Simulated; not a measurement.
# N interstitial in BN: how the atoms around it move

An N interstitial in BN, a crystal with space group F4̄3m: charge state −2, in a supercell of 129 atoms whose total spin moment was set to 1 μB. The atoms were relaxed with r²SCAN.

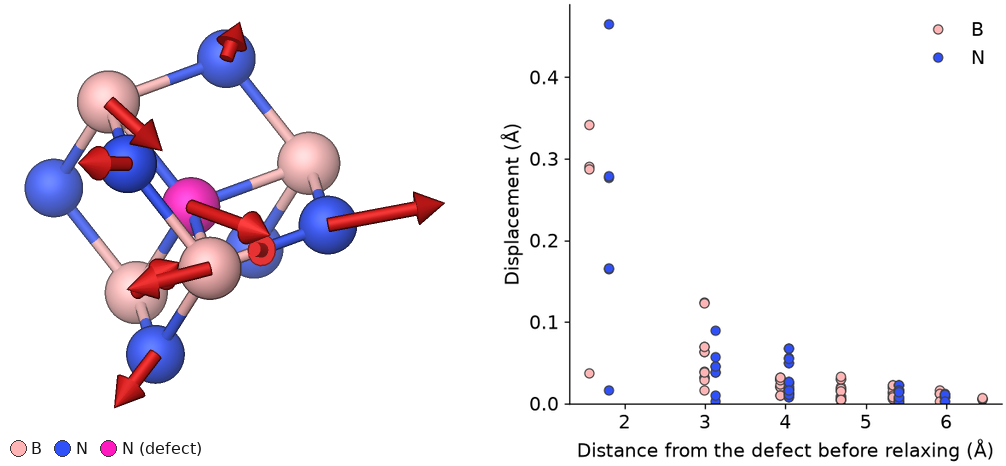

Left: the surroundings of the defect before relaxing, with arrows 3 times as long as the displacements. Right: how far each other atom moves.

The nearest neighbours of the N atom are four B. Their distance from it shrinks from 1.56 to 1.50 Å on average. They don't all do so alike: afterwards they lie between 1.40 and 1.55 Å away. N itself leaves the site's centre by 0.44 Å. The largest displacement of another atom is 0.47 Å; beyond 5.1 Å, half the shortest distance between a defect and its periodic image, no atom moves by more than 0.03 Å.

Cost of the run (relaxation of atoms, r2SCAN, spin-polarised, B64N65, 129 atoms, charge -2, k-mesh 1×1×1, cutoff 500 eV): 21 s of wall time on 1 × NVIDIA GB200 (shared by up to 2 runs) with 32 threads of Arm Neoverse V2, shared host.
